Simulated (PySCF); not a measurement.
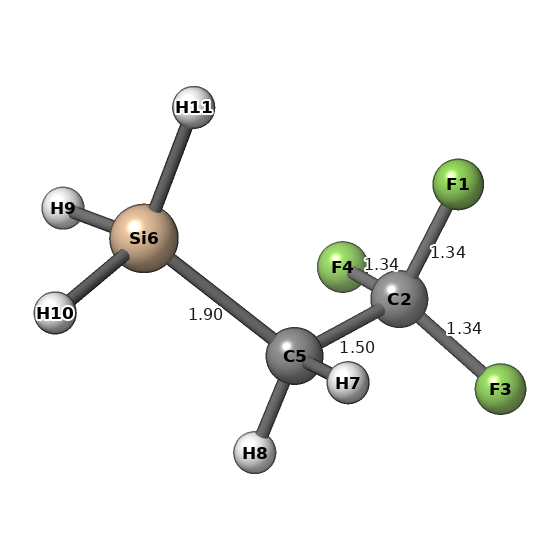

Bond lengths are marked in Å; every bond is drawn as one stick. Computed geometry: PBE0-D3(BJ)/def2-SVP optimisation. No frequency run is at hand to confirm it as a minimum.

Q: Assign a bond order to each marked bond.

A: F1–C2 single; C2–F3 single; C2–F4 single; C2–C5 single; C5–Si6 single.

Q: Give the structure as SMILES.

A: FC(F)(F)C[SiH3]

Time and hardware: the PBE0-D3(BJ)/def2-SVP geometry optimisation behind this (11 atoms in its input) took 22 s on one thread (processor not recorded).
